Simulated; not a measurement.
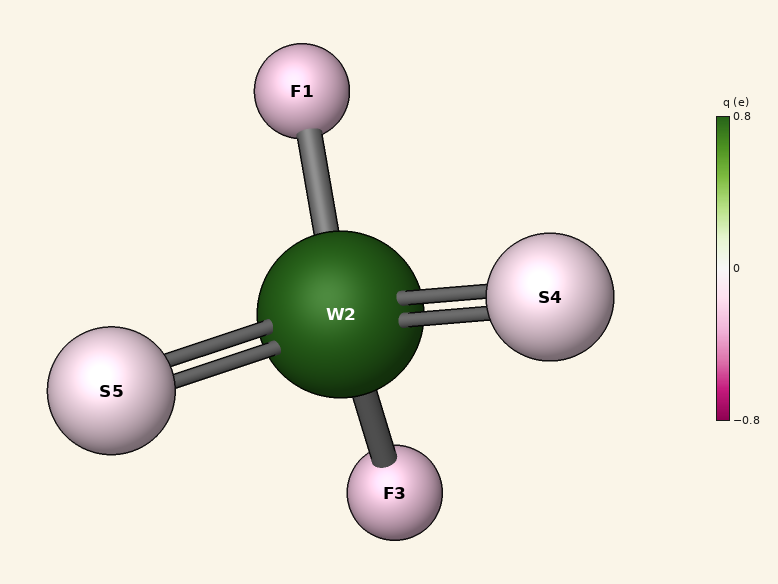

Atoms are coloured by their Mulliken charges. Charge 0, singlet. The computed structure is the end point of a PBE-D4/def2-SVP optimisation. No frequency run is at hand to confirm it as a minimum. Properties computed with RKS PBE-D4/def2-SVP, core potentials on W.

List the Mulliken charges.

```tsv
atom	value (e)
F1	−0.24
W2	0.80
F3	−0.24
S4	−0.16
S5	−0.16
```

Mulliken values depend strongly on the basis set and can even reverse the polarity of a bond.

Cost: the run behind this (5 atoms in its input) took 10 s of wall time on 4 threads of Arm Neoverse V1. The host was shared, so the time is rough. The program was a development build.
